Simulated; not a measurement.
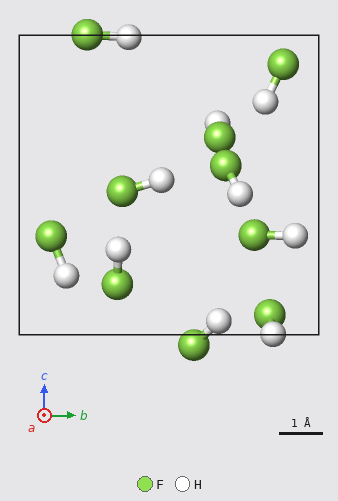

Starting frame of a dynamics run of a periodic cell with 10 HF at 0.977 g/cm³. The picture is a ball-and-stick view of the simulation cell, seen along the a axis.

Level of theory: DFT PBE-D3(BJ), scalar-relativistic, plane waves, PAW.

Input
```yaml
crystal:
  lattice:
    - [6.979532, 0.0, 0.0]
    - [0.0, 6.979532, 0.0]
    - [0.0, 0.0, 6.979532]
  atoms:
    - { symbol: F, position: [0.50985165, 0.66526817, 0.65496049] }
    - { symbol: H, position: [0.38242335, 0.65789016, 0.70151956] }
    - { symbol: F, position: [0.79002174, 0.87729757, 0.89880926] }
    - { symbol: H, position: [0.79872338, 0.81779037, 0.7735112] }
    - { symbol: F, position: [0.20377228, 0.5789745, 0.96212841] }
    - { symbol: H, position: [0.27808259, 0.6621623, 1.04221651] }
    - { symbol: F, position: [0.25044509, 0.22348395, 0.99755205] }
    - { symbol: H, position: [0.23742696, 0.36175177, 0.98921312] }
    - { symbol: F, position: [0.91671837, 0.68538849, 0.56094766] }
    - { symbol: H, position: [1.00931579, 0.73306069, 0.46603519] }
    - { symbol: F, position: [0.16139685, 0.78063286, 0.32906572] }
    - { symbol: H, position: [0.21072222, 0.91716706, 0.32658903] }
    - { symbol: F, position: [0.83069174, 0.34054031, 0.47492301] }
    - { symbol: H, position: [0.85517846, 0.47109931, 0.51233736] }
    - { symbol: F, position: [0.2720895, 0.10307913, 0.32550508] }
    - { symbol: H, position: [0.27711052, 0.15382895, 0.19332075] }
    - { symbol: F, position: [0.46149742, 0.83226926, 0.06272618] }
    - { symbol: H, position: [0.58249972, 0.84334194, -0.00157913] }
    - { symbol: F, position: [0.6260655, 0.32386555, 0.16495385] }
    - { symbol: H, position: [0.69897678, 0.32704278, 0.28055911] }
basis:
  ecutwfc: 420.0
kpoints:
  mp_grid: { grid: [1, 1, 1] }
hamiltonian:
  xc: pbe
  dispersion: d3bj
scf:
  occupations: { method: fermi_dirac, width: 0.05 }
  lower_state_search: "off"
md:
  timestep: 0.75
  n_steps: 300
  ensemble: nvt_langevin
  temperature: 300.0
  initial_velocities: maxwell_boltzmann
  seed: 21012
  friction: 0.02
```

Run as
```bash
dft run input.yaml --threads 1 --pin off --max-ram 3072MiB --backend cpu --events-out ev --progress --plain --runs-dir out
```

Predict how the run goes.

The mean temperature in the second half is 302 K (standard deviation 43 K). The potential energy in the second half lies on average 18.7 meV per atom above the first frame. Root-mean-square distances from the starting positions over the second half, with the common drift of all atoms taken out: H 0.58 Å, F 0.44 Å. The heavy atoms stay within a fraction of a molecule's size of their starting places; so short a run doesn't tell a liquid from a solid.

Along the run (each row but the first and the last is the mean over the interval that it begins):

```csv
time (fs),potential energy (meV/atom),T (K)
0.0,0.0,285
27.8,19.4,226
55.5,13.5,222
83.2,17.6,317
111.0,21.7,302
138.8,19.4,321
166.5,18.4,330
194.2,15.1,263
222.0,21.2,241
```

The paths of the atoms:

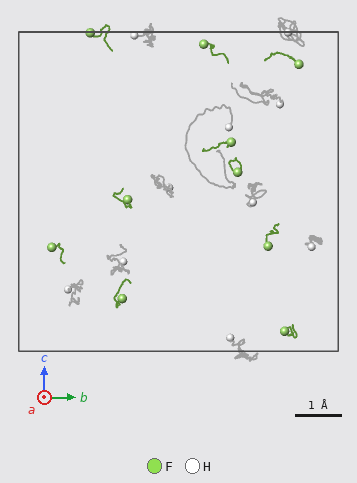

Limits of the set-up: the periodic images lie only 7.0 Å apart, so the values are limited by the cell's size.

The PBE-D3(BJ) dynamics run behind this (20 atoms in its input) needed 6.9 min (wall time) on one thread of Arm Neoverse V2. The host was shared, and the program was a development build.
